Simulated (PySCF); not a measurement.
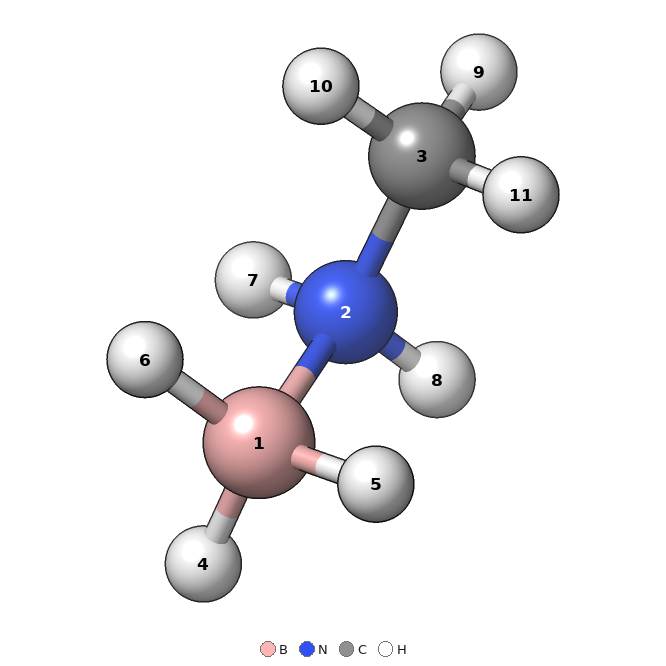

The atoms are numbered. The computed structure is the end point of a PBE0-D3(BJ)/def2-SVP optimisation. No frequency run is at hand to confirm it as a minimum.

Which atoms are bonded, and how long are the bonds?

```tsv
bond	length (Å)	order
B1–N2	1.627	single
B1–H4	1.226	single
B1–H5	1.226	single
B1–H6	1.226	single
N2–C3	1.466	single
N2–H7	1.021	single
N2–H8	1.021	single
C3–H9	1.100	single
C3–H10	1.097	single
C3–H11	1.097	single
```

Timing: the PBE0-D3(BJ)/def2-SVP geometry optimisation behind this (11 atoms in its input) took 6.3 s of wall time on one thread (processor not recorded).
